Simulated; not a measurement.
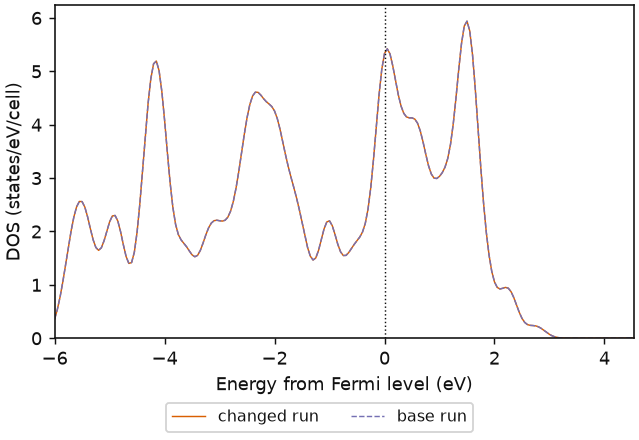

Densities of states of two runs on SiP4, space group I-43m, 5 atoms in the cell, each from its own Fermi level, built from the levels of each run's k mesh with Gaussians 0.4 eV wide, which blur the band edges.

Base run: DFT with r2SCAN, PAW plane waves, no spin polarisation, 4×4×4 k mesh, 500 eV cutoff, Methfessel-Paxton smearing of 0.023 eV.

The second run changes basis.ecutrho_ratio from the default to 8 and scf.mixing.preconditioner from the default to local_kerker.

What do the changes do to the electronic structure?

Almost nothing at this scale: the two curves lie nearly on top of each other. Both runs have no gap on their mesh. The free energy is unchanged within 0.1 meV an atom.

On the base run: The structure was built from a prototype or by substitution, so it need not be a known phase. The atoms aren't at rest in this cell (largest force 10.6 eV/Å), so the relaxed material can differ.

Timing: of two timed runs behind this (inputs of 5 atoms), the shorter took 6.4 s of wall time and the longer 10 s, on one thread of Arm Neoverse V1. The hosts were shared with other jobs. The program was a development build.
